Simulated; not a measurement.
# Ca2Y: one candidate structure, part 2 of 3

Where does Ca2Y go from the start given, cadmium chloride type (R-3m, No. 166)?

DFT PBE, scalar-relativistic, plane waves, PAW.

### 3 A loose first relaxation

Input file input.yaml:

```yaml
crystal:
  lattice:
    - [2.0182390679, 1.1652308692, 6.0955982767]
    - [-2.0182390679, 1.1652308692, 6.0955982767]
    - [0.0, -2.3304617383, 6.0955982767]
  atoms:
    - { symbol: Ca, position: [0.75, 0.75, 0.75] }
    - { symbol: Ca, position: [0.25, 0.25, 0.25] }
    - { symbol: "Y", position: [0.0, 0.0, 0.0] }
basis:
  ecutwfc: 420
kpoints:
  mp_grid: { grid: [6, 6, 6] }
hamiltonian:
  xc: pbe
scf:
  occupations: { method: gaussian, width: 0.1 }
  lower_state_search: "off"
output:
  forces: true
  stress: true
  eigenvalues: true
relax:
  adjacent_minimum: "off"
  f_tol: 0.04
  max_steps: 70
  cell: { stress_tol: 0.4 }
```

Launch:

```console
dft run input.yaml --threads 1 --pin off --max-ram 2560MiB --backend cpu --events-out ev --progress --plain --runs-dir out
```

The program printed:

```text
Warning: RAYON_NUM_THREADS=1 ignored (pool sized by the plan → 1); use --threads N
basis.fft_grid_basis auto: the FFT boxes are laid along the combinations [[1, 0, -1], [0, 1, -1], [0, 0, 1]] of the cell's own vectors, 4.036, 4.036 and 6.526 Å long. The dense box has 27×27×45 points. Along the cell's own vectors, as sized, it would have 45×45×45, 2.78 times as many. Of the 12 symmetry operations that the crystal satisfies within crystal.symmetry.tolerance (time reversal apart; of a slab, those that keep its plane) the dense box along the cell's own vectors carries 12, and the one as laid loses 8 of those. basis.fft_grid_basis: typed keeps the cell's own vectors: state it where this run's energies or levels are differenced outside the engine with another run's, or held beside a run that keeps those vectors.
Engine: dft, x86_64-unknown-linux-gnu
Pseudopotentials: kind: paw
Pseudopotential: Ca, paw, valence charge 10, recommended cutoff 420 eV (normal), Ca.paw
Pseudopotential: Y, paw, valence charge 11, recommended cutoff 420 eV (normal), Y.paw
Functional definition: PBE
  parameter kappa = 0.804
  parameter beta = 0.06672455060314922
  exchange = pbe_x(kappa = kappa, mu = beta*pi^2/3)
  correlation = pbe_c(beta = beta)
Crystal: 3 atoms, lattice volume = 86.011 Å³
Basis set: ecut = 420 eV, 1677 PW (Γ), FFT grids on a1−a3, a2−a3, a3, exchange–correlation on 54×54×90 points (8 copies of the dense FFT grid, shifted against one another)
Bands: 20, of which v1, the nominal top of the filled ones, is band 16 counted from 1 (15 counted from 0)
Symmetry: 12 space group operations
Space group: R-3m (ITA 166), of the structure as read, at distance tolerance 4.4e-5 Å
k-points: 32 of 216
Non-local potential: Ca, projectors of the file, l = 0: 3, l = 1: 2, l = 2: 2
Non-local potential: Y, projectors of the file, l = 0: 3, l = 1: 2, l = 2: 2, l = 3: 1
PAW form: soft (Blöchl's): semilocal exchange-correlation on the pseudo side does not see the compensation charge
PAW one-centre angular grid: Ca, 110 points (default); XC on 64 Gauss nodes
PAW one-centre angular grid: Y, 590 points (default); XC on 64 Gauss nodes
Initial density: superposition of atomic densities (neutral atoms: chi_scale 0, normalization atom), corrected by the library's trained network
Initial wavefunctions: pseudopotential atomic-orbital guess
Functional: x = pbe(κ = 0.804, μ = 0.2195149727645171), c = pbe(β = 0.06672455060314922)
SCF iter   1: F=—  HF=-7478.656887 eV  |F-HF|=—  |Δ(HF+E_count)|=         —  Δρ=6.57e-3  dr2=1.88e-1  ethr=1.77e-3  ⟨swp⟩=7.6  Hψ=3622  notcnv=0
preconditioner: auto → Kerker (q_TF=auto, 2.302 Å⁻¹)  [metal: Δε(μ)=0.017 eV  Ē_g=2.339 eV  σ=0.100 eV  W_gap=0.10  n_scr=22 (ndim 8)  ℏωp=10.6 eV  f_vac=0.000  D(μ)=2.28/eV (n_scr^D=16)]
SCF iter   2: F=—  HF=-7478.634637 eV  |F-HF|=—  |Δ(HF+E_count)|=   2.22e-2  Δρ=3.82e-3  dr2=6.33e-2  ethr=6.05e-4  ⟨swp⟩=1.2  Hψ=901  notcnv=0
SCF iter   3: F=—  HF=-7478.623654 eV  |F-HF|=—  |Δ(HF+E_count)|=   1.10e-2  Δρ=8.71e-4  dr2=1.99e-3  ethr=2.04e-4  ⟨swp⟩=2.0  Hψ=740  notcnv=0
SCF iter   4: F=—  HF=-7478.623192 eV  |F-HF|=—  |Δ(HF+E_count)|=   4.61e-4  Δρ=2.36e-4  dr2=8.48e-5  ethr=6.41e-6  ⟨swp⟩=2.0  Hψ=748  notcnv=0
SCF iter   5: F=—  HF=-7478.623177 eV  |F-HF|=—  |Δ(HF+E_count)|=   1.50e-5  Δρ=7.91e-5  dr2=7.74e-6  ethr=2.73e-7  ⟨swp⟩=2.8  Hψ=972  notcnv=0  defer=3
SCF iter   6: F=—  HF=-7478.623178 eV  |F-HF|=—  |Δ(HF+E_count)|=   5.24e-7  Δρ=1.97e-5  dr2=3.77e-7  ethr=2.50e-8  ⟨swp⟩=2.3  Hψ=794  notcnv=0  defer=3
SCF iter   7: F=-7478.623178 eV  HF=-7478.623178 eV  |F-HF|=3.49e-9  |Δ(HF+E_count)|=   2.01e-7  Δρ=4.78e-6  dr2=1.81e-8  ethr=3.23e-10  ⟨swp⟩=6.1  Hψ=2925  notcnv=0
SCF 1 converged in 7 iterations: F = -7478.623178 eV  dr2 = 1.81e-8
relax step   1: F+E_penalty+E_count = -7478.62317818 eV  Δ(F+E_penalty+E_count) = +0.000e0 eV  max|allowed force component| = 2.911e0 eV/Å  Δτ_max = 0.0000 Å  P = +12.126 GPa  Ω = 86.011 Å³  (7 SCF iters, dr2 threshold 1.00e-7 eV, accepted)
Crystal: 3 atoms, lattice volume = 90.899 Å³
Basis set: ecut = 420 eV, 1743 PW (Γ), FFT grids on a1−a3, a2−a3, a3, exchange–correlation on 54×54×90 points (8 copies of the dense FFT grid, shifted against one another)
Initial density: handed on by an earlier stage of this run
Initial wavefunctions: those handed on with the density
SCF iter   1: F=—  HF=-7480.127077 eV  |F-HF|=—  |Δ(HF+E_count)|=         —  Δρ=1.69e-2  dr2=1.74e0  ethr=3.10e-3  ⟨swp⟩=7.1  Hψ=3661  notcnv=0
preconditioner: auto → Kerker (q_TF=auto, 2.280 Å⁻¹)  [metal: Δε(μ)=0.037 eV  Ē_g=2.301 eV  σ=0.100 eV  W_gap=0.21  n_scr=22 (ndim 8)  ℏωp=10.3 eV  f_vac=0.000  D(μ)=2.48/eV (n_scr^D=22)]
SCF iter   2: F=—  HF=-7479.936742 eV  |F-HF|=—  |Δ(HF+E_count)|=   1.90e-1  Δρ=8.46e-3  dr2=4.19e-1  ethr=3.10e-3  ⟨swp⟩=2.0  Hψ=975  notcnv=0
SCF iter   3: F=—  HF=-7479.872092 eV  |F-HF|=—  |Δ(HF+E_count)|=   6.47e-2  Δρ=1.48e-3  dr2=8.48e-3  ethr=1.35e-3  ⟨swp⟩=2.0  Hψ=873  notcnv=0  defer=1
SCF iter   4: F=—  HF=-7479.870294 eV  |F-HF|=—  |Δ(HF+E_count)|=   1.80e-3  Δρ=3.69e-4  dr2=2.52e-4  ethr=2.73e-5  ⟨swp⟩=2.0  Hψ=756  notcnv=0  defer=1
SCF iter   5: F=—  HF=-7479.870250 eV  |F-HF|=—  |Δ(HF+E_count)|=   4.43e-5  Δρ=9.74e-5  dr2=1.78e-5  ethr=8.13e-7  ⟨swp⟩=2.0  Hψ=751  notcnv=0  defer=1
SCF iter   6: F=—  HF=-7479.870248 eV  |F-HF|=—  |Δ(HF+E_count)|=   1.74e-6  Δρ=2.94e-5  dr2=1.63e-6  ethr=5.74e-8  ⟨swp⟩=1.9  Hψ=713  notcnv=0  defer=1
SCF iter   7: F=-7479.870248 eV  HF=-7479.870248 eV  |F-HF|=1.24e-8  |Δ(HF+E_count)|=   1.35e-8  Δρ=7.46e-6  dr2=7.76e-8  ethr=9.68e-10  ⟨swp⟩=6.1  Hψ=3008  notcnv=0
SCF 2 converged in 7 iterations: F = -7479.870248 eV  dr2 = 7.76e-8
relax step   2: F+E_penalty+E_count = -7479.87024792 eV  Δ(F+E_penalty+E_count) = -1.247e0 eV  max|allowed force component| = 1.767e0 eV/Å  Δτ_max = 0.1949 Å  P = +8.522 GPa  Ω = 90.899 Å³  energy of the carried Pulay correction = -1.754e-4 eV  (7 SCF iters, dr2 threshold 3.00e-7 eV, accepted)
Crystal: 3 atoms, lattice volume = 97.796 Å³
Basis set: ecut = 420 eV, 1887 PW (Γ), FFT grids on a1−a3, a2−a3, a3, exchange–correlation on 54×54×90 points (8 copies of the dense FFT grid, shifted against one another)
SCF iter   1: F=—  HF=-7480.909602 eV  |F-HF|=—  |Δ(HF+E_count)|=         —  Δρ=1.42e-2  dr2=1.52e0  ethr=3.10e-3  ⟨swp⟩=7.1  Hψ=3427  notcnv=0
preconditioner: auto → Resta (q_TF=auto, 2.253 Å⁻¹)  ε∞=20.8  [insulator: Δε(μ)=0.168 eV  Ē_g=2.234 eV  σ=0.100 eV  W_gap=0.61  n_scr=22 (ndim 8)  ℏωp=9.9 eV  f_vac=0.000  D(μ)=1.73/eV (n_scr^D=8)  ε∞_Penn≈20.8]
SCF iter   2: F=—  HF=-7480.735577 eV  |F-HF|=—  |Δ(HF+E_count)|=   1.74e-1  Δρ=5.74e-3  dr2=1.91e-1  ethr=3.10e-3  ⟨swp⟩=2.1  Hψ=998  notcnv=0
preconditioner: auto → Kerker (q_TF=auto, 2.253 Å⁻¹)  [metal: Δε(μ)=0.022 eV  Ē_g=2.217 eV  σ=0.100 eV  W_gap=0.12  n_scr=22 (ndim 8)  ℏωp=9.9 eV  f_vac=0.000  D(μ)=1.51/eV (n_scr^D=2)]
SCF iter   3: F=—  HF=-7480.711185 eV  |F-HF|=—  |Δ(HF+E_count)|=   2.44e-2  Δρ=1.59e-3  dr2=3.96e-3  ethr=6.17e-4  ⟨swp⟩=2.0  Hψ=846  notcnv=0  defer=4
SCF iter   4: F=—  HF=-7480.710715 eV  |F-HF|=—  |Δ(HF+E_count)|=   4.69e-4  Δρ=3.58e-4  dr2=1.71e-4  ethr=1.28e-5  ⟨swp⟩=2.0  Hψ=1027  notcnv=0  defer=4
SCF iter   5: F=—  HF=-7480.710707 eV  |F-HF|=—  |Δ(HF+E_count)|=   7.93e-6  Δρ=1.10e-4  dr2=1.75e-5  ethr=5.53e-7  ⟨swp⟩=1.9  Hψ=685  notcnv=0  defer=4
SCF iter   6: F=—  HF=-7480.710707 eV  |F-HF|=—  |Δ(HF+E_count)|=   3.74e-7  Δρ=3.14e-5  dr2=1.71e-6  ethr=5.66e-8  ⟨swp⟩=2.8  Hψ=981  notcnv=0  defer=4
SCF iter   7: F=-7480.710707 eV  HF=-7480.710707 eV  |F-HF|=4.30e-8  |Δ(HF+E_count)|=   2.04e-7  Δρ=1.12e-5  dr2=1.49e-7  ethr=9.68e-10  ⟨swp⟩=6.2  Hψ=2981  notcnv=0
SCF 3 converged in 7 iterations: F = -7480.710707 eV  dr2 = 1.49e-7
relax step   3: F+E_penalty+E_count = -7480.71070677 eV  Δ(F+E_penalty+E_count) = -8.405e-1 eV  max|allowed force component| = 8.146e-1 eV/Å  Δτ_max = 0.1675 Å  P = +5.185 GPa  Ω = 97.796 Å³  energy of the carried Pulay correction = -4.071e-4 eV  (7 SCF iters, dr2 threshold 3.00e-7 eV, accepted)
[... from here on, the SCF cycles and remarks between the steps are left out ...]
relax step   4: F+E_penalty+E_count = -7481.06559501 eV  Δ(F+E_penalty+E_count) = -3.549e-1 eV  max|allowed force component| = 1.947e-1 eV/Å  Δτ_max = 0.0924 Å  P = +3.074 GPa  Ω = 103.323 Å³  energy of the carried Pulay correction = -5.807e-4 eV  (6 SCF iters, dr2 threshold 3.00e-7 eV, accepted)
relax step   5: F+E_penalty+E_count = -7481.26572975 eV  Δ(F+E_penalty+E_count) = -2.001e-1 eV  max|allowed force component| = 6.747e-2 eV/Å  Δτ_max = 0.0204 Å  P = +2.915 GPa  Ω = 103.450 Å³  energy of the carried Pulay correction = -5.846e-4 eV  (6 SCF iters, dr2 threshold 3.00e-7 eV, accepted)
relax step   6: F+E_penalty+E_count = -7481.44619320 eV  Δ(F+E_penalty+E_count) = -1.805e-1 eV  max|allowed force component| = 1.634e-2 eV/Å  Δτ_max = 0.0019 Å  P = +1.863 GPa  Ω = 106.786 Å³  energy of the carried Pulay correction = -6.844e-4 eV  (6 SCF iters, dr2 threshold 3.00e-7 eV, accepted)
relax step   7: F+E_penalty+E_count = -7481.60140379 eV  Δ(F+E_penalty+E_count) = -1.552e-1 eV  max|allowed force component| = 1.170e-2 eV/Å  Δτ_max = 0.0046 Å  P = +1.420 GPa  Ω = 107.586 Å³  energy of the carried Pulay correction = -7.079e-4 eV  (6 SCF iters, dr2 threshold 3.00e-7 eV, accepted)
relax step   8: F+E_penalty+E_count = -7481.71830090 eV  Δ(F+E_penalty+E_count) = -1.169e-1 eV  max|allowed force component| = 2.772e-2 eV/Å  Δτ_max = 0.0067 Å  P = +0.949 GPa  Ω = 107.937 Å³  energy of the carried Pulay correction = -7.181e-4 eV  (6 SCF iters, dr2 threshold 3.00e-7 eV, accepted)
relax step   9: F+E_penalty+E_count = -7481.77866287 eV  Δ(F+E_penalty+E_count) = -6.036e-2 eV  max|allowed force component| = 1.880e-2 eV/Å  Δτ_max = 0.0022 Å  P = +0.084 GPa  Ω = 108.927 Å³  energy of the carried Pulay correction = -7.468e-4 eV  (6 SCF iters, dr2 threshold 3.00e-7 eV, accepted)
relax step  10: F+E_penalty+E_count = -7481.78512146 eV  Δ(F+E_penalty+E_count) = -6.459e-3 eV  max|allowed force component| = 1.145e-3 eV/Å  Δτ_max = 0.0046 Å  P = +0.147 GPa  Ω = 107.248 Å³  energy of the carried Pulay correction = -6.980e-4 eV  (5 SCF iters, dr2 threshold 3.00e-7 eV, accepted)
relax step  11: F+E_penalty+E_count = -7481.93835771 eV  Δ(F+E_penalty+E_count) = -1.532e-1 eV  max|allowed force component| = 8.157e-3 eV/Å  Δτ_max = 0.0000 Å  P = +1.682 GPa  Ω = 107.248 Å³  stress off target by 4.32e0 GPa  SCF on the basis re-selected at this cell (its energy is not comparable with the rows above)  (7 SCF iters)
relax step  12: F+E_penalty+E_count = -7482.02338817 eV  Δ(F+E_penalty+E_count) = -8.503e-2 eV  max|allowed force component| = 1.125e-2 eV/Å  Δτ_max = 0.0036 Å  P = +0.858 GPa  Ω = 110.295 Å³  energy of the carried Pulay correction = -9.895e-5 eV  (6 SCF iters, dr2 threshold 3.00e-7 eV, accepted)
relax step  13: F+E_penalty+E_count = -7482.07440332 eV  Δ(F+E_penalty+E_count) = -5.102e-2 eV  max|allowed force component| = 4.973e-2 eV/Å  Δτ_max = 0.0128 Å  P = +0.580 GPa  Ω = 111.352 Å³  energy of the carried Pulay correction = -1.329e-4 eV  (6 SCF iters, dr2 threshold 3.00e-7 eV, accepted)
relax step  14: F+E_penalty+E_count = -7482.09729489 eV  Δ(F+E_penalty+E_count) = -2.289e-2 eV  max|allowed force component| = 7.465e-2 eV/Å  Δτ_max = 0.0206 Å  P = +0.109 GPa  Ω = 113.376 Å³  energy of the carried Pulay correction = -2.050e-4 eV  (6 SCF iters, dr2 threshold 3.00e-7 eV, accepted)
relax step  15: F+E_penalty+E_count = -7482.10036912 eV  Δ(F+E_penalty+E_count) = -3.074e-3 eV  max|allowed force component| = 2.362e-3 eV/Å  Δτ_max = 0.0176 Å  P = +0.032 GPa  Ω = 114.023 Å³  energy of the carried Pulay correction = -2.290e-4 eV  (6 SCF iters, dr2 threshold 3.00e-7 eV, accepted)
Basis set: ecut = 420 eV, 2251 PW (Γ), FFT grids on a1−a3, a2−a3, a3, exchange–correlation on 50×50×144 points (8 copies of the dense FFT grid, shifted against one another)
iter 1 solved again at ethr=1.15e-5 eV; its pass at ethr=3.10e-3 eV (dr2=3.56e-3 eV) is discarded
SCF iter   1: F=—  HF=-7482.100822 eV  |F-HF|=—  |Δ(HF+E_count)|=         —  Δρ=6.00e-5  dr2=4.20e-7  ethr=1.15e-5  ⟨swp⟩=2.0  Hψ=4654  notcnv=0
eigensolver tolerance schedule: the retry pair's looser diagonalisation over-reported the residual by 8476.36 of it (diagonalisation noise at an unbounded share of the residual, at the tolerance the schedule requests for it); recorded, not acted on — ethr = c·dr2/N_el stays at c = 1.0e-1
preconditioner: auto → Kerker (q_TF=auto, 2.196 Å⁻¹)  [metal: Δε(μ)=0.011 eV  Ē_g=2.204 eV  σ=0.100 eV  W_gap=0.06  n_scr=24 (ndim 8)  ℏωp=9.2 eV  f_vac=0.000  D(μ)=6.43/eV (n_scr^D=56)]
SCF iter   2: F=—  HF=-7482.100821 eV  |F-HF|=—  |Δ(HF+E_count)|=   1.23e-6  Δρ=3.16e-5  dr2=1.19e-7  ethr=1.36e-9  ⟨swp⟩=3.0  Hψ=1243  notcnv=0
SCF iter   3: F=—  HF=-7482.100821 eV  |F-HF|=—  |Δ(HF+E_count)|=   7.72e-7  Δρ=2.16e-6  dr2=4.20e-9  ethr=3.84e-10  ⟨swp⟩=2.5  Hψ=1055  notcnv=0
SCF iter   4: F=-7482.100821 eV  HF=-7482.100821 eV  |F-HF|=1.47e-10  |Δ(HF+E_count)|=  6.24e-10  Δρ=7.18e-7  dr2=5.77e-10  ethr=6.19e-12  ⟨swp⟩=4.5  Hψ=2223  notcnv=0
SCF 16 converged in 4 iterations: F = -7482.100821 eV  dr2 = 5.77e-10
relax step  16: F+E_penalty+E_count = -7482.10082141 eV  Δ(F+E_penalty+E_count) = -4.523e-4 eV  max|allowed force component| = 2.531e-3 eV/Å  Δτ_max = 0.0000 Å  P = +0.037 GPa  Ω = 114.023 Å³  stress off target by 4.67e-2 GPa  SCF on the basis re-selected at this cell (its energy is not comparable with the rows above)  (4 SCF iters)
basis re-selected at this cell: Δ(F+E_penalty+E_count) = -4.523e-4 eV, ΔP = +0.005 GPa vs the last step (what re-selecting the basis moved, of the pressure what is left beyond the Pulay correction that the steps carried, after the strain that the cell walked since its last selection, with what the two solves' SCF thresholds leave and, on support functions, any second-order correction that the steps lacked; it is no measure of the basis error at this ecutwfc). The dense FFT grid was sized anew with the basis: this SCF ran on 25×25×72 points, the steps before it on 27×27×60, so part of this shift can come from that change (see relax.cell in the input reference). This SCF's stress stands 4.67e-2 GPa from its target on what of the cell is left free (relax.cell.stress_tol is 4.00e-1 GPa) and its largest allowed force component is 2.53e-3 eV/Å (relax.f_tol is 4.00e-2 eV/Å): within both
SCF converged after 4 iterations
Free energy (F): -7482.100821 eV
Harris-Foulkes:  -7482.100821 eV  (|F-HF|=1.47e-10)
Internal energy: -7482.068670 eV  (E = F + TS)
E sigma→0 (E₀):  -7482.084746 eV
Entropy (-TS):   -0.032152 eV (-10.717 meV/atom)
Fermi energy:    6.418360 eV
--- Per-component energies (eV) ---
  E_band       = -473.600910
  E_kinetic    = 855.761259
  E_local      = -2322.728741  (includes V_loc(G=0)·N_el)
  E_nonlocal   = 177.641802
  E_hartree    = 767.530654
  E_xc         = -444.572637
  E_vxc        = -537.095428  (∫ρ·V_xc dr)
  E_paw        = -4541.882612  (= ΣΔE_a)
  E_vpaw       = -182.241161  (= ΣTr[D̂ρ^β])
  E_aug_tail   = -0.000009  (compensation charges beyond the density's cutoff)
  E_ewald      = -1973.818385
  E_smearing   = -0.032152  (= −TS)
  E_closure    = -0.000000  (closes the sum)
  Σ components = -7482.100821   (vs F -7482.100821, Δ=0.00e0)
--- Forces (eV/Å), atoms counted from 1 ---
  atom   1  Ca    -0.00000000     0.00000000     0.00253136
  atom   2  Ca     0.00000000    -0.00000000    -0.00253136
  atom   3  Y      0.00000000     0.00000000     0.00000000
  max |Σ_I F_I| component: 1.16e-18 eV/Å
--- Stress (GPa, compression-positive) ---
        0.046672       0.000000      -0.000000
        0.000000       0.046672      -0.000000
       -0.000000      -0.000000       0.018944
  P = ⅓ Tr σ = 0.0374 GPa (0.374 kbar)
--- Band table (eV; the first three rows and the last of 32) ---
  k-point 0: bands = ["-36.6746", "-35.2868", "-35.2809", "-16.7113", "-16.4748", "-16.4748", "-16.2979", "-16.2193", "-16.2193", "-16.2117", "-16.2117", "-16.2096", "2.1194", "3.8268", "4.0360", "6.6067", "7.4476", "8.1379", "8.1379", "8.5024"]
  k-point 1: bands = ["-36.6683", "-35.2821", "-35.2770", "-16.6990", "-16.5497", "-16.4920", "-16.2865", "-16.2607", "-16.2541", "-16.2303", "-16.2208", "-16.2114", "2.6124", "4.1670", "4.5192", "6.6892", "7.2099", "7.5962", "8.3285", "8.5787"]
  k-point 2: bands = ["-36.6557", "-35.2727", "-35.2693", "-16.6926", "-16.6750", "-16.5262", "-16.3457", "-16.3417", "-16.2584", "-16.2520", "-16.2395", "-16.2160", "3.8922", "4.9439", "5.5129", "6.5880", "6.9057", "6.9491", "7.7479", "8.0773"]
  k-point 31: bands = ["-36.6746", "-35.2869", "-35.2808", "-16.7141", "-16.4748", "-16.4748", "-16.2743", "-16.2305", "-16.2186", "-16.2186", "-16.2123", "-16.2123", "2.4920", "2.7728", "4.9733", "6.2994", "7.8056", "8.1547", "8.1547", "8.2131"]
--- Relaxed structure (14 steps of the walk, 14 accepted, 2 SCFs on fresh bases) ---
  F+E_penalty+E_count = -7482.10082141 eV   max|allowed force component| = 2.531e-3 eV/Å   (the final SCF, on the basis selected at the relaxed cell)
  cell:  # Å, volume = 114.0228 Å³
    - [1.865067868727501, 1.0767974360926171, 9.46262944583043]
    - [-1.865067868727501, 1.0767974360926171, 9.46262944583043]
    - [9.320888814303515e-34, -2.1535948721076164, 9.46262944583926]
  atoms:
    - { symbol: Ca, position: [0.7748740702304534, 0.7748740702304534, 0.7748740702304536] }
    - { symbol: Ca, position: [0.2251259297695465, 0.2251259297695465, 0.2251259297695466] }
    - { symbol: Y, position: [-2.3715521123460945e-20, -2.3715521123461164e-20, -2.371552111042988e-20] }
```

It took 27 s on 1 thread of Intel Xeon 6975P-C (Granite Rapids), shared host; peak memory 0.44 GiB.

The steps of the relaxation:

```csv
step,E - E(step 1) (eV/cell),largest force component (eV/Å),pressure (GPa),volume (Å³)
1,0.0000,2.9112,12.13,86.01
2,-1.2471,1.7672,8.52,90.90
3,-2.0875,0.8146,5.18,97.80
4,-2.4424,0.1947,3.07,103.32
5,-2.6426,0.0675,2.91,103.45
6,-2.8230,0.0163,1.86,106.79
7,-2.9782,0.0117,1.42,107.59
8,-3.0951,0.0277,0.95,107.94
9,-3.1555,0.0188,0.08,108.93
10,-3.1619,0.0011,0.15,107.25
11,-3.3152,0.0082,1.68,107.25
12,-3.4002,0.0113,0.86,110.29
13,-3.4512,0.0497,0.58,111.35
14,-3.4741,0.0747,0.11,113.38
15,-3.4772,0.0024,0.03,114.02
16,-3.4776,0.0025,0.04,114.02
```

Step 1 is the start. Steps 11, 16 each repeat the geometry before them on a plane-wave basis chosen anew, so the energy can jump there without any move.

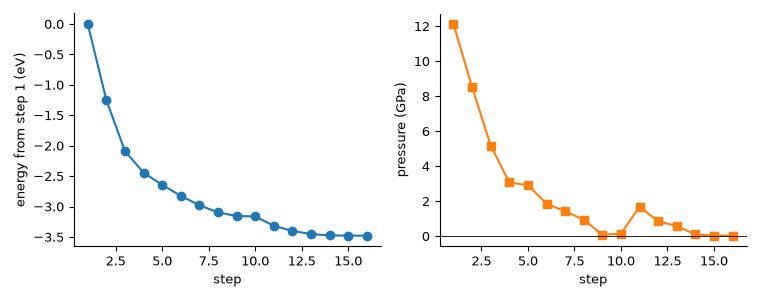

Energy and pressure along the relaxation.

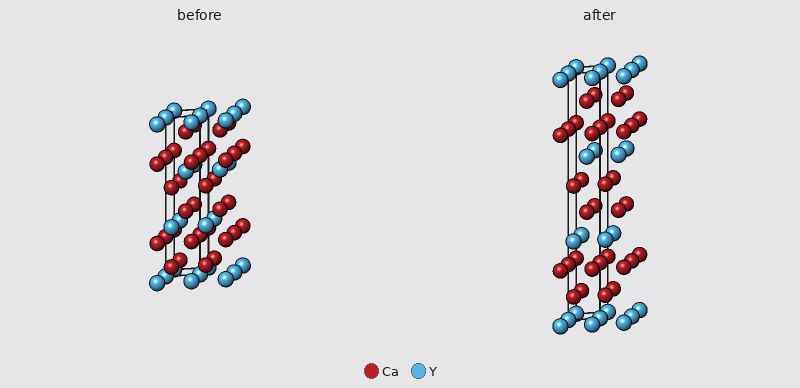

The structure before (left) and after (right) the relaxation, drawn at the same scale.

Lengths and angles in the start's conventional setting:

|  | before | after | change |
| --- | --- | --- | --- |
| a (Å) | 4.036 | 3.730 | -7.6 % |
| b (Å) | 4.036 | 3.730 | -7.6 % |
| c (Å) | 18.287 | 28.388 | +55.2 % |
| volume (Å³/atom) | 28.67 | 38.01 | +32.6 % |
| shortest distance (Å) | 2.784 | 3.730 | +34.0 % |
| space group (0.01 Å) | R-3m | R-3m | same |

The run keeps the 12 symmetry operations of the start, so it could not have lowered the symmetry.

(Part 2 of 3 ends here.)
